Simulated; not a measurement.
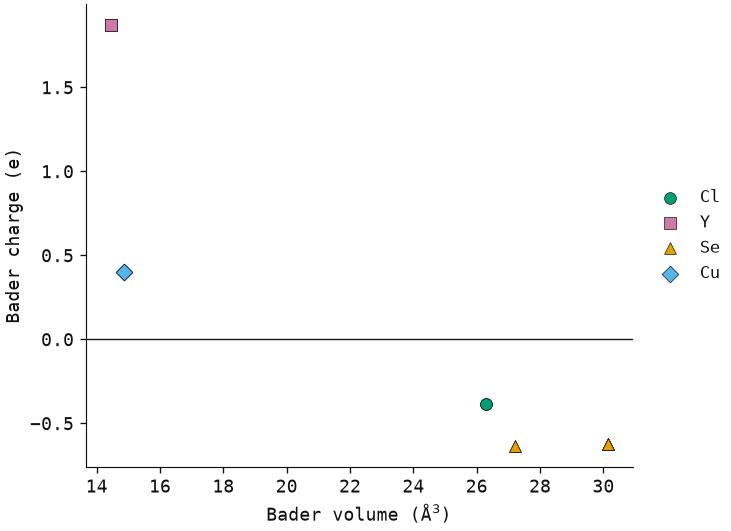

Bader charges of the atoms (positive: electrons lost), against the volumes of their basins.

System: YCuSe$_{3}$Cl, space group Cmcm, 12 atoms in the cell; a = 4.10 Å, b = 7.09 Å, c = 10.29 Å, α = 90.00°, β = 90.00°, γ = 73.19°.

Method: DFT with r2SCAN, PAW plane waves, no spin polarisation, 9×5×4 k mesh, 500 eV cutoff.

Question: Which way does charge flow, and how much?

Answer: The Bader charges are Y +1.87 e, Cu +0.40 e, Cl −0.39 e and Se −0.63 e. Summed over the cell, Y gives up most (3.7 e) and Se takes most (3.8 e).

Question: Which atoms take the most room?

Answer: Se has the largest basins, 29.2 Å³ on average, and Y the smallest, 14.4 Å³.

The structure was built from a prototype or by substitution, so it need not be a known phase. The atoms aren't at rest in this cell (largest force 0.7 eV/Å), so the relaxed material can differ.

The run behind this (12 atoms in its input) took 4.1 min of wall time on one thread (processor not recorded). The program was a development build.
